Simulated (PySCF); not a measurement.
# CN− (cyanide) at PBE0/STO-3G

Aim: the vertical ionisation energy of CN− (cyanide) at PBE0/STO-3G, from 2 runs. 

The calculation is run with PySCF 2.14.0.

23 further runs of the same task are left out: 13 that didn't finish, 10 set aside as unsound or not needed.

## (1) Starting point

CN−: 2 atoms, total charge -1, spin state singlet. As SMILES, `[C-]#N`. The shape is that of a PBE0-D4/def2-TZVPD optimisation.

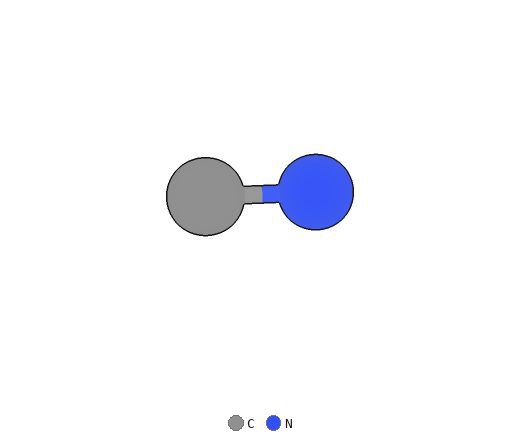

Viewed from a chosen angle; carbon grey, nitrogen blue.

## (2) A single-point energy at PBE0/STO-3G

The input, job.py:

```python
from pyscf import gto, dft

mol = gto.M(
    atom='''
C    0.499700  -0.161700   0.257300
N   -0.499700   0.161700  -0.257300
''',
    basis='sto-3g',
    spin=0,
    max_memory=1860,
    verbose=3,
    charge=-1,
)

mf = dft.RKS(mol, xc='pbe0')
mf.conv_tol = 1e-10
mf.grids.level = 5
mf.kernel()
if not mf.converged:
    mf = mf.newton().run(mf.mo_coeff, mf.mo_occ)

e_tot = mf.e_tot
print('E(%s) = %.9f' % ('PBE0', e_tot))
```

Started as:

```
$ OMP_NUM_THREADS=1 python job.py
```

The program printed:

```text
converged SCF energy = -91.372198573526
E(PBE0) = -91.372198574
```

Wall time 1.1 s (1 thread of Arm Neoverse V1, shared host); peak memory 0.15 GiB.

## (3) Doublet neutral CN

The input, input.py:

```python
from pyscf import gto, dft

mol = gto.Mole()
mol.atom = [
    ('C', (0.499700, -0.161700, 0.257300)),
    ('N', (-0.499700, 0.161700, -0.257300)),
]
mol.verbose = 3
mol.basis = 'sto-3g'
mol.max_memory = 1860
mol.spin = 1
mol.build()

calc0 = dft.UKS(mol)
calc0.xc = 'pbe0'
calc0.grids.level = 5
calc0.conv_tol = 1e-10
calc0.kernel()
if not calc0.converged:
    calc0 = calc0.newton().run(calc0.mo_coeff, calc0.mo_occ)

e_tot = calc0.e_tot
print('Final energy', e_tot)
```

Started as:

```
$ OMP_NUM_THREADS=1 python input.py
```

The program printed:

```text
converged SCF energy = -91.407659114191  <S^2> = 0.76015465  2S+1 = 2.010129
Final energy -91.40765911419098
```

It took 1.7 s on 1 thread of Arm Neoverse V1, shared host; peak memory 0.15 GiB.

## (4) Results

Level: PBE0/STO-3G.

```
                                                          quantity         value
                                         singlet CN−: total energy  -91.37220 Eh
                                          singlet CN−: HOMO energy       5.75 eV
                                          singlet CN−: LUMO energy      16.57 eV
singlet CN−: HOMO–LUMO gap (to an unbound level, set by the basis)      10.82 eV
                                  doublet neutral CN: total energy  -91.40766 Eh
                                 doublet neutral CN: dipole moment        1.12 D
            doublet neutral CN: HOMO energy (highest over α and β)      -8.96 eV
             doublet neutral CN: LUMO energy (lowest over α and β)      -3.56 eV
                                          doublet neutral CN: ⟨S²⟩         0.760
               vertical detachment energy (to the doublet neutral)     -0.965 eV
```

The species is unbound against losing an electron at this level, by 0.96 eV (−93.1 kJ/mol); missing correlation or diffuse functions can give that sign where the real anion is bound. In a minimal basis such a difference can be off by several eV, whatever the method. The HOMO (singlet CN−) lies at positive energy, 5.75 eV; only total energies tell whether the electron is bound.
